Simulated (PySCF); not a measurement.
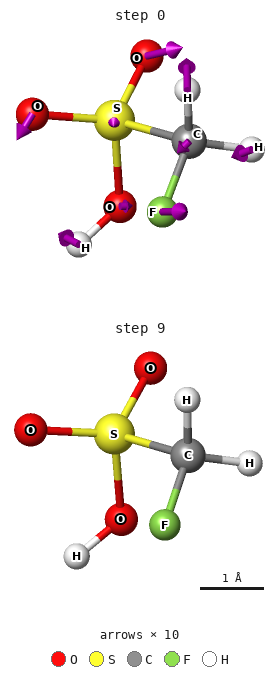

The structure of CH3FO3S before (top) and after (bottom) a relaxation, at one scale. The purple arrows give the displacements, 10 times their true length.

Style: ball-and-stick. Shown from a free direction.

The start comes from GFN2-xTB. Its atoms were then displaced at random by about 0.01 Å.

Computed with PBE0-D3(BJ)/def2-SVP geometry optimisation, gas phase (PySCF 2.14.0, density-fitted response routines). 

**What changed between the two?**

The largest move after the best rigid fit is that of the F atom, 0.092 Å. Largest moves by element: F 0.092 Å, H 0.084 Å, O 0.080 Å, C 0.029 Å, S 0.017 Å. Near-neighbour distances that change, for instance: C–S 1.827 → 1.802 Å, C–H 1.084 → 1.102 Å, O–S 1.431 → 1.449 Å, H–O 0.953 → 0.970 Å. Among the angles between lasting bonds that change: S–C–F 105.4° → 110.1°, S–C–H 109.1° → 105.9°, O–S–C 109.0° → 106.4°. Over 9 geometry steps the energy falls by 2.00 kcal/mol. The run took 29 s on 1 thread of Arm Neoverse V2, on a shared host.
